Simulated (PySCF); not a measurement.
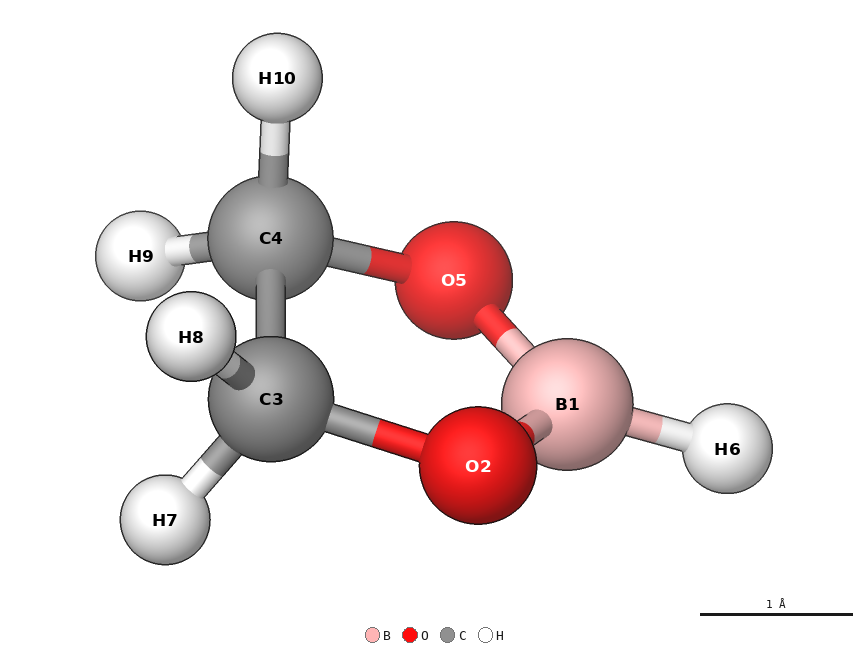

Numbered structure. Geometry: a frame of a GFN2-xTB molecular-dynamics simulation, not a minimum.

Which atoms are bonded, and how long are the bonds?

```csv
bond,length (Å),order
B1–O2,1.336,single
B1–O5,1.329,single
B1–H6,1.139,single
O2–C3,1.436,single
C3–C4,1.556,single
C3–H7,1.091,single
C3–H8,1.108,single
C4–O5,1.400,single
C4–H9,1.092,single
C4–H10,1.149,single
```

Timing: the PBE0/pcSseg-1 NMR shielding run behind this (10 atoms in its input) took 17 s (wall time) on one thread (processor not recorded).
